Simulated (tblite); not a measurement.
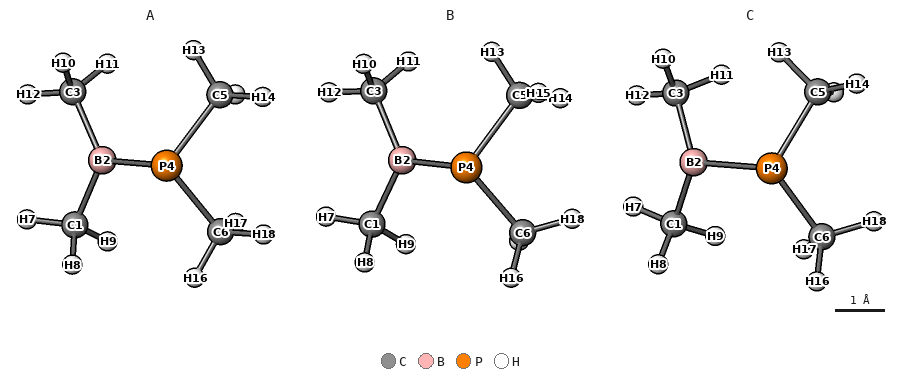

3 geometries from one relaxation of C$_{4}$H$_{12}$BP, in shuffled order. Style: ball-and-stick. Shown at a tilt.

All numbers below come from GFN2-xTB geometry optimisation, gas phase (tblite). 

Order the frames from highest to lowest energy.

Answer. C, B, A. They are steps 0, 36, 76, at +81.4 kJ/mol, +5.00 kJ/mol relative to the last. The atom that moves furthest after the best rigid fit is H17 (0.85 Å). Largest moves by element: H 0.85 Å, B 0.31 Å, C 0.13 Å, P 0.12 Å. Among the contacts that change: B2–P4 1.938 → 1.893 Å, C3–H11 1.128 → 1.091 Å, C3–H10 1.119 → 1.090 Å, C1–B2 1.606 → 1.577 Å. Among the angles between lasting bonds that change: C5–P4–C6 107.8° → 98.9°, B2–C1–H7 105.1° → 113.8°, H8–C1–H9 113.6° → 106.0°. Groups turn about P4–C6 by about 40°. The energy falls by 81.4 kJ/mol in 76 geometry steps.

Time and hardware: the GFN2-xTB geometry optimisation behind this (18 atoms in its input) took 0.38 s of wall time on one thread of Arm Neoverse V2, with a peak memory of 0.18 GiB. The host was shared with other jobs, which can slow a run.
